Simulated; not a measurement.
# Geometry relaxation, with input and output: BHS (charge +1)

System: BHS (hydrogen boron sulfide), charge +1, multiplicity 2.
Method: PBE/def2-TZVP, UKS, dispersion D3(BJ).

The geometry was optimised with PBE-D3(BJ)/def2-TZVP. Figures and captions count atoms from 1; the log counts them from 0 in places.

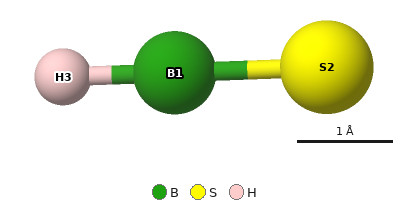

**Figure 1.** The input geometry (ball-and-stick view, seen at a tilt; atoms are numbered from 1 in the order of the input).

**Key numbers**

- outcome: converged
- total energy: −423.051419 hartree
- SCF energy: −423.049984 hartree
- dispersion energy: −0.001436 hartree
- basis functions: 74
- largest force: 0.002 eV/Å
- ⟨S²⟩: 0.754
- SCF solution under orbital rotations: stable
- hardware: 1 thread of Arm Neoverse V1, 24 GiB of memory available, shared host
- wall time: 70 s
- peak memory: 0.12 GiB

**Input file**
```yaml
crystal:
  periodic: [false, false, false]
  atoms:
    - {symbol: B, position_ang: [-0.039128, -0.014524, 0.136536]}
    - {symbol: S, position_ang: [0.401769, 0.148511, -1.402426]}
    - {symbol: H, position_ang: [-0.362640, -0.133986, 1.265881]}
basis:
  gaussian:
    orbitals: def2-TZVP
total_charge: 1
magnetization:
  spin_polarized: true
  initial_magnetization: 1
hamiltonian:
  xc: pbe
  dispersion: d3bj
relax: {}
```

Launch command:
```bash
dft run molecule.yaml --threads 1 --pin off --max-ram 3480MiB --events-out events.jsonl --progress --plain --runs-dir runs
```

**Output**
```
The last accepted step is kept in runs//last_step.txt (removed where the run ends without a failure and the disk answers)
Functional definition: PBE
  name "PBE"
  parameter kappa = 0.804
  parameter beta = 0.06672455060314922
  exchange = pbe_x(kappa = kappa, mu = beta*pi^2/3)
  correlation = pbe_c(beta = beta)
474 factors; their error is unknown
mean field evaluation 1: about -11508.8210 eV, gradient 2.2e1 eV
mean field evaluation 2: about -11507.4465 eV, gradient 2.5e1 eV
mean field evaluation 4: about -11511.6210 eV, gradient 1.5e0 eV
mean field evaluation 8: about -11511.6239 eV, gradient 2.0e-2 eV
mean field evaluation 16: about -11511.6239 eV, gradient 6.1e-5 eV
mean field evaluation 32: about -11511.6223 eV, gradient 4.8e-1 eV
mean field evaluation 64: about -11511.6239 eV, gradient 1.4e-5 eV
mean field -11511.62390541 eV, -423.0443756650 hartree, gradient 1.0e-10 eV, S^2 0.753591; 5 other end points of the search recorded, 0 dependent functions left out
the calculation of the forces begins
reference -11511.62393637 eV, -423.0443768027 hartree; 11, 10 occupied and 63, 64 virtual orbitals, 474 factors
relax step   1: F+E_penalty+E_count = -11511.66335430 eV  Δ(F+E_penalty+E_count) = +0.000e0 eV  max|allowed force component| = 3.447e0 eV/Å  Δτ_max = 0.0000 Å  (375 SCF iters, accepted)
these checks for a lower state are left out or cut short: starts, cluster_reference, orbital_swaps, neighbouring_geometries, increment
474 factors; their error is unknown
mean field evaluation 96: about -11511.7363 eV, gradient 2.5e-5 eV
mean field -11511.73627880 eV, -423.0485053106 hartree, gradient 1.3e-10 eV, S^2 0.753715; 0 other end points of the search recorded, 0 dependent functions left out
the calculation of the forces begins
reference -11511.73630998 eV, -423.0485064567 hartree; 11, 10 occupied and 63, 64 virtual orbitals, 474 factors
relax step   2: F+E_penalty+E_count = -11511.77555726 eV  Δ(F+E_penalty+E_count) = -1.122e-1 eV  max|allowed force component| = 1.636e0 eV/Å  Δτ_max = 0.0284 Å  (183 SCF iters, accepted)
these checks for a lower state are left out or cut short: starts, cluster_reference, orbital_swaps, neighbouring_geometries, increment
474 factors; their error is unknown
mean field evaluation 128: about -11511.7758 eV, gradient 1.9e-2 eV
mean field -11511.77578284 eV, -423.0499570574 hartree, gradient 7.7e-11 eV, S^2 0.753859; 0 other end points of the search recorded, 0 dependent functions left out
the calculation of the forces begins
reference -11511.77581426 eV, -423.0499582121 hartree; 11, 10 occupied and 63, 64 virtual orbitals, 474 factors
relax step   3: F+E_penalty+E_count = -11511.81488028 eV  Δ(F+E_penalty+E_count) = -3.932e-2 eV  max|allowed force component| = 1.955e-1 eV/Å  Δτ_max = 0.0286 Å  (238 SCF iters, accepted)
these checks for a lower state are left out or cut short: starts, cluster_reference, orbital_swaps, neighbouring_geometries, increment
474 factors; their error is unknown
mean field evaluation 160: about -11511.7647 eV, gradient 1.3e0 eV
mean field -11511.77647565 eV, -423.0499825178 hartree, gradient 2.8e-10 eV, S^2 0.753884; 0 other end points of the search recorded, 0 dependent functions left out
the calculation of the forces begins
reference -11511.77650711 eV, -423.0499836738 hartree; 11, 10 occupied and 63, 64 virtual orbitals, 474 factors
relax step   4: F+E_penalty+E_count = -11511.81554324 eV  Δ(F+E_penalty+E_count) = -6.630e-4 eV  max|allowed force component| = 1.928e-3 eV/Å  Δτ_max = 0.0046 Å  (234 SCF iters, accepted)
474 factors; their error is unknown
mean field evaluation 192: about -11511.7765 eV, gradient 2.5e-4 eV
mean field evaluation 224: about -11511.7768 eV, gradient 6.5e-3 eV
```

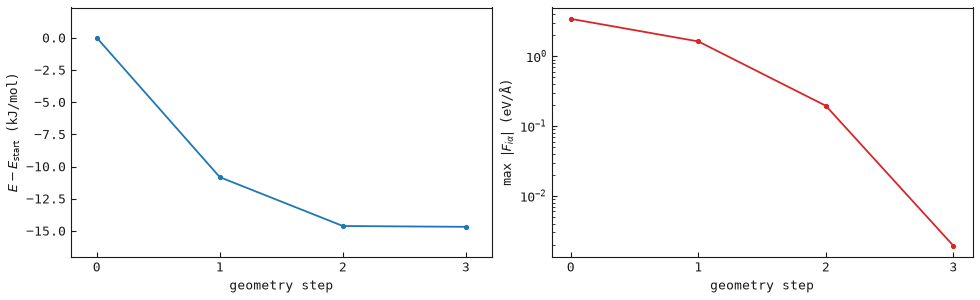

**Figure 2.** Progress of the relaxation, step by step (the first geometry is step 0 here and step 1 in the log).

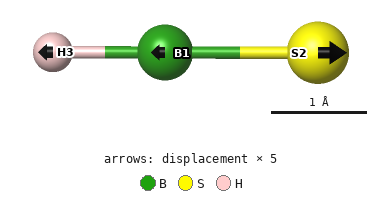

**Figure 3.** The starting structure with the displacements as black arrows, magnified 5 times (ball-and-stick view, seen on its broad side). The two geometries are laid on each other by the best rigid fit. The energy falls by 14.7 kJ/mol in 3 geometry steps. Largest force component: 3.4 eV/Å at the start, 0.0019 eV/Å at the end. The largest move after the best rigid fit is that of S2, 0.062 Å. By element the largest moves are S 0.062 Å, H 0.032 Å, B 0.030 Å. Among the contacts that change: B1–S2 1.609 → 1.701 Å. (Atoms are counted from 1 in the order of the input.)

```
mean field -11511.77647565 eV, -423.0499825178 hartree, gradient 2.8e-10 eV, S^2 0.753884; 5 other end points of the search recorded, 0 dependent functions left out
the calculation of the forces begins
reference -11511.77650711 eV, -423.0499836738 hartree; 11, 10 occupied and 63, 64 virtual orbitals, 474 factors
Total energy: -11511.81557470 eV, -423.0514193812 hartree
Atom 0 at    -0.047324    -0.017495     0.165172 Å, force    -0.000529    -0.000163     0.001928 eV/Å
Atom 1 at     0.418629     0.154718    -1.461290 Å, force     0.000271     0.000087    -0.000979 eV/Å
Atom 2 at    -0.371304    -0.137222     1.296109 Å, force     0.000258     0.000076    -0.000949 eV/Å
Dipole moment:    -0.135670    -0.050142     0.473566 e Å
```

**Trajectory as extended XYZ (Å, eV, eV/Å), 4 frames, from step=1 to step=4**
```
3
Properties=species:S:1:pos:R:3:forces:R:3 step=1 energy=-11511.66335
B    -0.0391   -0.0145    0.1365   -0.9875  -0.3648   3.4468
S     0.4018    0.1485   -1.4024    0.9825   0.3632  -3.4295
H    -0.3626   -0.1340    1.2659    0.0049   0.0016  -0.0173
3
Properties=species:S:1:pos:R:3:forces:R:3 step=2 energy=-11511.77556
B    -0.0431   -0.0160    0.1504   -0.4618  -0.1705   1.6120
S     0.4096    0.1514   -1.4296    0.4686   0.1731  -1.6357
H    -0.3665   -0.1354    1.2792   -0.0068  -0.0027   0.0238
3
Properties=species:S:1:pos:R:3:forces:R:3 step=3 energy=-11511.81488
B    -0.0468   -0.0173    0.1634   -0.0517  -0.0190   0.1807
S     0.4174    0.1543   -1.4569    0.0560   0.0207  -0.1955
H    -0.3706   -0.1369    1.2935   -0.0043  -0.0016   0.0148
3
Properties=species:S:1:pos:R:3:forces:R:3 step=4 energy=-11511.81554
B    -0.0473   -0.0175    0.1652   -0.0005  -0.0002   0.0019
S     0.4186    0.1547   -1.4613    0.0003   0.0001  -0.0010
H    -0.3713   -0.1372    1.2961    0.0003   0.0001  -0.0009
```

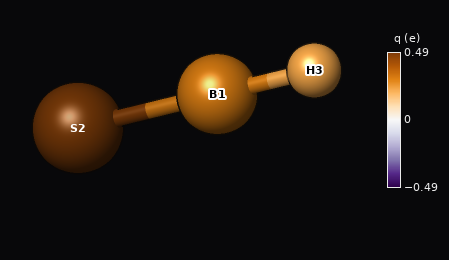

**Figure 4.** Mulliken charges, as the colour of each atom (ball-and-stick view, seen at a tilt; atoms are numbered from 1 in the order of the input). By element: B +0.30, S +0.47 and H +0.23 e.
